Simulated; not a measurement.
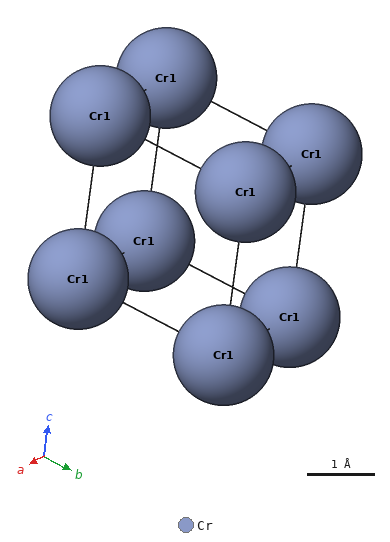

Figure 1. The structure as given in the input (spheres-only view of the cell of the calculation, seen slightly off an axis; atoms are numbered from 1 in the order of the input).

## Cr: geometry relaxation (part 1 of 2)

System: Cr (Im-3m, 1 atom in the cell).
Method: DFT, PBE, PAW with the program's default frozen-core files, scalar-relativistic, spin-polarised.

The structure was built on a prototype by a generator; it need not be a known phase. It belongs to a series of runs on one base structure; here: bulk cell relaxed. Figures and captions count atoms from 1; the log counts them from 0 in places.

### The program's output
```
Engine: dft, aarch64-unknown-linux-gnu
Pseudopotentials: kind: paw
Pseudopotential: Cr, paw, valence charge 14, recommended cutoff 420 eV (normal), Cr.paw
Functional definition: PBE
  parameter kappa = 0.804
  parameter beta = 0.06672455060314922
  exchange = pbe_x(kappa = kappa, mu = beta*pi^2/3)
  correlation = pbe_c(beta = beta)
Crystal: 1 atoms, lattice volume = 11.762 Å³
Basis set: ecut = 420 eV, 225 PW (Γ), exchange–correlation on 36×36×36 points (8 copies of the dense FFT grid, shifted against one another)
Bands: 12, of which v1, the nominal top of the filled ones, is band 7 counted from 1 (6 counted from 0)
Symmetry: 48 space group operations
Space group: Im-3m (ITA 229), of the structure as read, at distance tolerance 2.3e-5 Å
Magnetic group: BNS 229.140 (UNI 1642), of the structure as read, at distance tolerance 2.3e-5 Å
k-points: 286 of 9261
Non-local potential: Cr, projectors of the file, l = 0: 3, l = 1: 2, l = 2: 3, l = 3: 1
PAW form: soft (Blöchl's): semilocal exchange-correlation on the pseudo side does not see the compensation charge
PAW one-centre angular grid: Cr, 590 points (default); XC on 64 Gauss nodes
Initial density: superposition of atomic densities (chi_scale 0.1, normalization cell)
Starting moments: Σ|m| = 2 μB on 1 of 1 site
Initial wavefunctions: pseudopotential atomic-orbital guess
Functional: x = pbe(κ = 0.804, μ = 0.2195149727645171), c = pbe(β = 0.06672455060314922)
SCF iter   1: F=—  HF=-3378.912846 eV  |F-HF|=—  |Δ(HF+E_count)|=         —  Δρ=1.88e-1 (↑1.88e-1 ↓6.86e-2)  dr2=5.14e0  dr2_m=7.45e-1  M=0.886 μB ∫|m|=0.886 μB  β_m=0.30  ethr=3.10e-3  ⟨swp⟩=4.0  Hψ=32933  notcnv=0
Mixer restart at iter 1: flushing history
preconditioner: auto → none  [metal: Δε(μ)=0.005 eV  Ē_g=10.220 eV  σ=0.100 eV  W_gap=0.01  n_scr=0 (ndim 8)  ℏωp=26.5 eV  f_vac=0.000  D(μ)=1.24/eV (n_scr^D=12)]
SCF iter   2: F=—  HF=-3377.195032 eV  |F-HF|=—  |Δ(HF+E_count)|=    1.72e0  Δρ=6.84e-2 (↑6.84e-2 ↓4.44e-2)  dr2=2.47e-1  dr2_m=2.84e-1  M=0.918 μB ∫|m|=0.918 μB  β_m=0.35  ethr=3.10e-3  ⟨swp⟩=2.0  Hψ=18155  notcnv=0  defer=154
SCF iter   3: F=—  HF=-3378.099064 eV  |F-HF|=—  |Δ(HF+E_count)|=         —  Δρ=1.21e-1 (↑1.21e-1 ↓1.10e-1)  dr2=6.38e-2  dr2_m=1.41e0  M=0.041 μB ∫|m|=0.047 μB  β_m=1.00  ethr=1.76e-3  ⟨swp⟩=2.1  Hψ=10997  notcnv=0  defer=125
Mixer restart at iter 3: flushing history
SCF iter   4: F=—  HF=-3377.766765 eV  |F-HF|=—  |Δ(HF+E_count)|=   3.32e-1  Δρ=1.53e-2 (↑1.48e-2 ↓1.53e-2)  dr2=8.08e-2  dr2_m=2.98e-4  M=0.013 μB ∫|m|=0.014 μB  β_m=0.35  ethr=3.57e-4  ⟨swp⟩=2.4  Hψ=12612  notcnv=0  defer=125
SCF iter   5: F=—  HF=-3377.744505 eV  |F-HF|=—  |Δ(HF+E_count)|=   2.23e-2  Δρ=2.18e-3 (↑2.18e-3 ↓1.31e-3)  dr2=2.07e-4  dr2_m=1.86e-4  M=0.008 μB ∫|m|=0.009 μB  β_m=0.35  ethr=3.57e-4  ⟨swp⟩=2.6  Hψ=14603  notcnv=0  defer=61
SCF iter   6: F=—  HF=-3377.744589 eV  |F-HF|=—  |Δ(HF+E_count)|=   8.44e-5  Δρ=1.36e-3 (↑1.36e-3 ↓1.19e-3)  dr2=2.33e-4  dr2_m=1.07e-4  M=0.006 μB ∫|m|=0.007 μB  β_m=0.66  ethr=1.48e-6  ⟨swp⟩=2.2  Hψ=11850  notcnv=0  defer=59
SCF iter   7: F=—  HF=-3377.744898 eV  |F-HF|=—  |Δ(HF+E_count)|=   3.09e-4  Δρ=3.36e-4 (↑3.36e-4 ↓2.76e-4)  dr2=3.75e-6  dr2_m=8.59e-6  M=0.001 μB ∫|m|=0.002 μB  β_m=0.83  ethr=1.48e-6  ⟨swp⟩=1.9  Hψ=8467  notcnv=0  defer=59
SCF iter   8: F=—  HF=-3377.744915 eV  |F-HF|=—  |Δ(HF+E_count)|=   1.70e-5  Δρ=4.80e-5 (↑4.80e-5 ↓4.23e-5)  dr2=2.32e-7  dr2_m=1.57e-7  M=0.000 μB ∫|m|=0.000 μB  β_m=0.91  ethr=2.68e-8  ⟨swp⟩=2.0  Hψ=10901  notcnv=0  defer=59
SCF iter   9: F=—  HF=-3377.744915 eV  |F-HF|=—  |Δ(HF+E_count)|=   4.76e-7  Δρ=5.54e-6 (↑5.54e-6 ↓3.91e-6)  dr2=2.22e-9  dr2_m=1.93e-9  M=0.000 μB ∫|m|=0.000 μB  β_m=0.96  ethr=1.66e-9  ⟨swp⟩=2.7  Hψ=11000  notcnv=0  defer=59
SCF iter  10: F=—  HF=-3377.744915 eV  |F-HF|=—  |Δ(HF+E_count)|=   4.74e-9  Δρ=2.72e-7 (↑2.65e-7 ↓2.72e-7)  dr2=1.68e-12  dr2_m=7.21e-12  M=0.000 μB ∫|m|=0.000 μB  β_m=0.96  ethr=1.58e-11  ⟨swp⟩=2.0  Hψ=10753  notcnv=0  defer=59
SCF iter  11: F=-3377.744915 eV  HF=-3377.744915 eV  |F-HF|=9.09e-13  |Δ(HF+E_count)|=  1.09e-11  Δρ=8.00e-8 (↑8.00e-8 ↓5.03e-8)  dr2=1.58e-12  dr2_m=3.71e-14  M=0.000 μB ∫|m|=0.000 μB  ethr=1.00e-12  ⟨swp⟩=1.0  Hψ=16016  notcnv=0
WARN: the starting moments were not kept: the SCF closed with an absolute magnetisation of 1.8e-7 μB, where they sum to 2 μB in size (1 site). That is at most 0.1 of that sum. Measured as dr2_m measures the in/out step, that magnetisation stands 2.4e-14 eV from none, at or under the dr2_threshold of 1.0e-7 eV: it is no larger than a step whose dr2_m would equal this threshold. The system may hold no moment; this SCF shows only that its start led to no more than that. To try another start: raise the starting moments (crystal.atoms[].spin, magnetization.per_species, magnetization.initial_magnetization, or on a non-collinear deck that types none of these the spinor_matrix: blocks that start its atoms; where the total moment is fixed, keep their sum and leave initial_magnetization as it is; typed ones take the place of any that the run laid by itself, positive ones on a crystal's lanthanoids without a Hubbard term where scf.initial_density.shell_occupations: [] is typed) or, if the notice of its spin-set hold's release reads "site moments contracting" or "site moments show no strong build", lengthen the hold (scf.mixing.spin_hold: { on: { confirm: 4 } }). Each may lead to a state that holds a moment. A second SCF, from the converged charge density, with the starting moments and any scf.initial_density.shell_occupations laid on it anew, would have followed, and was not run: the deck does not ask for one (magnetization.retry_lost_moments is false, the default). To let it run, set magnetization.retry_lost_moments: true and run the deck again, where that key's refused combinations let it; where memory then withholds it, that run's warning says so.
SCF 1 converged in 11 iterations: F = -3377.744915 eV  dr2 = 1.58e-12
  greatest PAW one-centre occupation: 1.000 electrons in one spin orbital (limit 2), on the Cr atom at site 0 (counted from 0), in its partial waves of l = 0
relax step   1: F+E_penalty+E_count = -3377.74491540 eV  Δ(F+E_penalty+E_count) = +0.000e0 eV  max|allowed force component| = 0.000e0 eV/Å  Δτ_max = 0.0000 Å  P = -4.329 GPa  Ω = 11.762 Å³  (11 SCF iters, dr2 threshold 1.00e-7 eV, accepted)
Crystal: 1 atoms, lattice volume = 11.590 Å³
Initial density: handed on by an earlier stage of this run
Starting moments: Σ|m| = 2 μB on 1 of 1 site; this step starts from the density that it was given
Initial wavefunctions: those handed on with the density
iter 1 solved again at ethr=1.52e-5 eV; its pass at ethr=3.10e-3 eV (dr2=2.13e-3 eV) is discarded
SCF iter   1: F=—  HF=-3377.747456 eV  |F-HF|=—  |Δ(HF+E_count)|=         —  Δρ=3.48e-3 (↑3.48e-3 ↓1.85e-3)  dr2=2.20e-3  dr2_m=2.49e-4  M=0.006 μB ∫|m|=0.006 μB  β_m=0.65  ethr=1.52e-5  ⟨swp⟩=1.0  Hψ=40164  notcnv=0
preconditioner: auto → none  [metal: Δε(μ)=0.009 eV  Ē_g=9.550 eV  σ=0.100 eV  W_gap=0.02  n_scr=0 (ndim 8)  ℏωp=26.7 eV  f_vac=0.000  D(μ)=0.71/eV (n_scr^D=12)]
SCF iter   2: F=—  HF=-3377.747192 eV  |F-HF|=—  |Δ(HF+E_count)|=   2.64e-4  Δρ=2.73e-3 (↑1.89e-3 ↓2.73e-3)  dr2=1.42e-3  dr2_m=6.75e-5  M=0.003 μB ∫|m|=0.003 μB  β_m=0.34  ethr=1.52e-5  ⟨swp⟩=2.1  Hψ=12231  notcnv=0
SCF iter   3: F=—  HF=-3377.746928 eV  |F-HF|=—  |Δ(HF+E_count)|=   2.64e-4  Δρ=9.60e-4 (↑8.72e-4 ↓9.60e-4)  dr2=2.47e-5  dr2_m=7.15e-5  M=0.003 μB ∫|m|=0.003 μB  β_m=0.67  ethr=1.02e-5  ⟨swp⟩=2.7  Hψ=10401  notcnv=0
SCF iter   4: F=—  HF=-3377.747602 eV  |F-HF|=—  |Δ(HF+E_count)|=   6.75e-4  Δρ=4.26e-4 (↑1.82e-4 ↓4.26e-4)  dr2=3.20e-5  dr2_m=2.72e-6  M=0.000 μB ∫|m|=0.000 μB  β_m=0.84  ethr=1.76e-7  ⟨swp⟩=2.1  Hψ=10834  notcnv=0
SCF iter   5: F=—  HF=-3377.747718 eV  |F-HF|=—  |Δ(HF+E_count)|=   1.16e-4  Δρ=9.09e-5 (↑9.09e-5 ↓8.93e-5)  dr2=3.14e-6  dr2_m=3.66e-10  M=0.000 μB ∫|m|=0.000 μB  β_m=0.92  ethr=1.76e-7  ⟨swp⟩=2.2  Hψ=10430  notcnv=0
SCF iter   6: F=—  HF=-3377.747727 eV  |F-HF|=—  |Δ(HF+E_count)|=   9.27e-6  Δρ=5.38e-5 (↑4.77e-5 ↓5.38e-5)  dr2=9.73e-7  dr2_m=1.80e-9  M=0.000 μB ∫|m|=0.000 μB  β_m=0.96  ethr=2.24e-8  ⟨swp⟩=2.5  Hψ=9804  notcnv=0
SCF iter   7: F=—  HF=-3377.747729 eV  |F-HF|=—  |Δ(HF+E_count)|=   2.06e-6  Δρ=6.17e-6 (↑5.17e-6 ↓6.17e-6)  dr2=1.23e-8  dr2_m=4.52e-11  M=-0.000 μB ∫|m|=0.000 μB  β_m=0.98  ethr=6.95e-9  ⟨swp⟩=2.0  Hψ=10918  notcnv=0
SCF iter   8: F=-3377.747729 eV  HF=-3377.747729 eV  |F-HF|=1.16e-10  |Δ(HF+E_count)|=   2.17e-8  Δρ=7.25e-7 (↑5.57e-7 ↓7.25e-7)  dr2=1.51e-10  dr2_m=1.34e-12  M=-0.000 μB ∫|m|=0.000 μB  ethr=8.79e-11  ⟨swp⟩=1.5  Hψ=20142  notcnv=0
the starting moments were not kept: the SCF closed with an absolute magnetisation of 8.6e-7 μB, where they sum to 2 μB in size (1 site). That is at most 0.1 of that sum. Measured as dr2_m measures the in/out step, that magnetisation stands 6.1e-13 eV from none, at or under the dr2_threshold of 1.0e-7 eV: it is no larger than a step whose dr2_m would equal this threshold.
SCF 2 converged in 8 iterations: F = -3377.747729 eV  dr2 = 1.51e-10
relax step   2: F+E_penalty+E_count = -3377.74772948 eV  Δ(F+E_penalty+E_count) = -2.814e-3 eV  max|allowed force component| = 0.000e0 eV/Å  Δτ_max = 0.0000 Å  P = -0.700 GPa  Ω = 11.590 Å³  energy of the carried Pulay correction = +9.559e-5 eV  (8 SCF iters, dr2 threshold 1.00e-7 eV, accepted)
Crystal: 1 atoms, lattice volume = 11.558 Å³
iter 1 solved again at ethr=5.56e-7 eV; its pass at ethr=3.10e-3 eV (dr2=7.79e-5 eV) is discarded
```

Timing: a run of the calculation behind this needed 13 s of wall time on 3 threads of Arm Neoverse V1, with a peak memory of 0.36 GiB. Launch command: `dft run input.yaml --threads 3 --pin off --max-ram 9216MiB --backend cpu --events-out ev --progress --plain --runs-dir out`. The host was shared with other jobs. The program was a development build.
